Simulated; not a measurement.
## Electronic structure of Te2Pt (slab) in real space

The calculation's input:

```
crystal:
  lattice:
    - [3.9737190961, 0.0, 0.0]
    - [-1.9868595481, 3.4413416847, 0.0]
    - [0.0, 0.0, 23.1325104384]
  atoms:
    - { symbol: Pt, position: [0.0, 0.0, 0.2554036504] }
    - { symbol: Te, position: [0.3333333333, 0.6666666667, 0.3162758853] }
    - { symbol: Te, position: [0.6666666667, 0.3333333333, 0.1945314155] }
    - { symbol: Pt, position: [0.4444444444, -0.4444444444, 0.5643305712] }
    - { symbol: Te, position: [0.7777777778, 0.2222222222, 0.6252028061] }
    - { symbol: Te, position: [1.1111111111, -0.1111111111, 0.5034583363] }
basis:
  ecutwfc: 420
kpoints:
  mp_grid: { grid: [9, 9, 1] }
hamiltonian:
  xc: pbe
  pseudopotentials: { kind: paw, paw: { folder: soft_1 } }
  dispersion: d3bj
scf:
  occupations: { method: gaussian, width: 0.05 }
output:
  forces: true
  eigenvalues: true
  write_density: true
  write_potential: true
  elf: true
  volumetric_format: npy
efield:
  axis: 3
  dipole_correction: true
  ramp_width: 0.04
```

Command:

```sh
dft run input.yaml --threads 2 --pin off --max-ram 6144MiB --backend cpu --events-out ev --progress --plain --runs-dir out
```

A point of a scan over the structure, not its minimum; PAW files of the earlier set (soft_1).

These are results of DFT PBE+D3(BJ), scalar-relativistic, plane waves, PAW, not measurements.

Core electrons are frozen (PAW), and the valence fields are smoothed inside the atomic spheres.

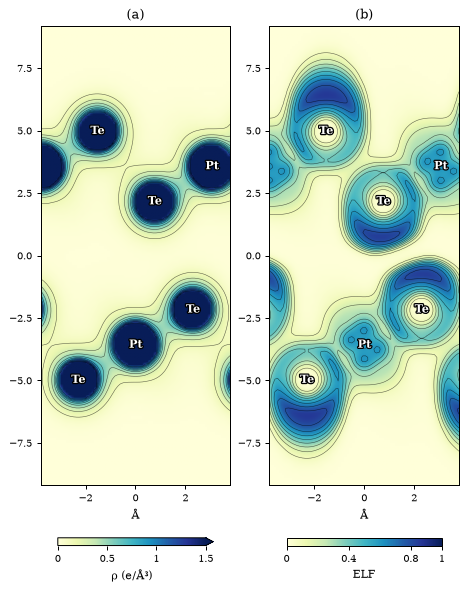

Figure 1. (a) valence pseudo-density; (b) electron localisation function on the (110) plane of the calculation cell, a cut from vacuum to vacuum.

Q: What does the map show?

A: The section cuts through Pt and Te sites. Te–Pt (2.69 Å): the density is about 0.49 e/Å³ at the midpoint; the ELF is about 0.55 at the midpoint. The density dies away to nearly zero in the vacuum. The features right at Pt lie inside the PAW spheres, where the map follows smoothed inner orbitals and isn't to be read closely.

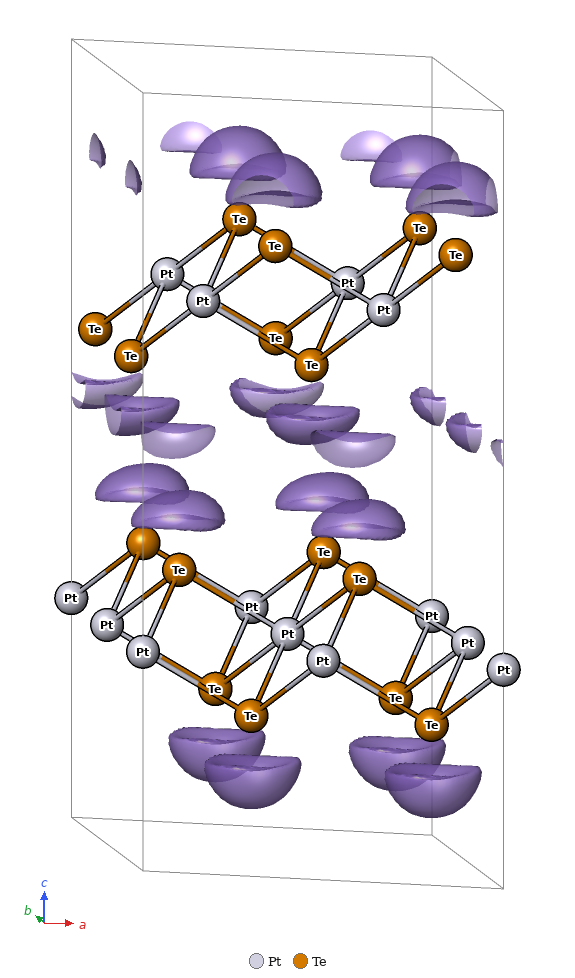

Figure 2. Isosurface of the electron localisation function at 0.75 (purple), seen slightly off an axis. Only the valence region is drawn (cores and ρ < 0.01 e/Å³ removed). Sticks mark near contacts.

Q: What do the ELF domains correspond to?

A: At this value the surface marks out four lobes on Te, pointing away from the bonds (lone pairs), counted in one cell of 6 atoms. Counts are for one cell; the picture repeats the cell along the surface.

Q: Does the calculation give a band gap?

A: It is gapped, with a Kohn–Sham gap of 0.56 eV on the k-point mesh (the band edges may lie off the mesh, which would make the gap smaller).

The PBE+D3(BJ) single point behind this (6 atoms in its input) took 12 s on 2 threads of AMD EPYC 9R45 (Zen 5), with a peak memory of 0.77 GiB. The host was shared with other jobs. The program was a development build.
